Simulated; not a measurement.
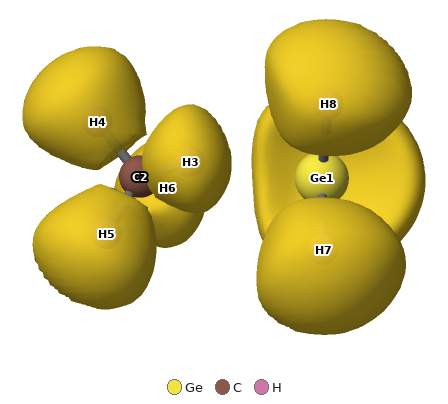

GeH₂···CH₄. Isosurface of the ELF at 0.75 (yellow), seen across its widest extent. Only the valence region is drawn (cores and ρ < 0.01 e/Å³ removed).

Computed with RKS PBE0-D4/def2-SVP.

Input file:

```
crystal:
  periodic: [false, false, false]
  atoms:
    - { symbol: Ge, position_ang: [-0.155078, -0.06685, -0.940736] }
    - { symbol: C, position_ang: [1.472406, 0.030087, 1.762783] }
    - { symbol: H, position_ang: [0.396627, -0.188959, 1.654455] }
    - { symbol: H, position_ang: [1.937698, -0.797078, 2.314182] }
    - { symbol: H, position_ang: [1.58193, 0.971993, 2.314864] }
    - { symbol: H, position_ang: [1.976976, 0.128097, 0.783901] }
    - { symbol: H, position_ang: [-0.974021, 1.098514, -0.220551] }
    - { symbol: H, position_ang: [-1.024037, -1.175805, -0.187698] }
basis:
  gaussian: { orbitals: def2-SVP }
hamiltonian:
  xc: pbe0
  dispersion: d4
relax:
  f_tol: 0.03
  max_steps: 50
output:
  orbitals: {}
```

Command:

```sh
dft run input.yaml --threads 1 --pin off --max-ram 2048MiB --backend cpu --events-out ev --progress --plain --runs-dir out
```

The fields are those of the run's last geometry, not of the input's.

### Where are the electrons localised?

The ELF exceeds this value in six regions around hydrogen nuclei and one lobe on Ge, pointing away from the bonds (lone pairs).

Values along some short contacts:
Ge1···H6 (2.48 Å): the ELF dips to about 0.10 between them. C–H (1.10 Å): the ELF climbs to about 1 towards the hydrogen, as it does in any bond to H (a covalent bond by its length).

Timing: the PBE0-D4/def2-SVP relaxation behind this (8 atoms in its input) needed 15 s of wall time on one thread of Arm Neoverse V1, with a peak memory of 0.14 GiB. The host was shared with other jobs. The program was a development build.
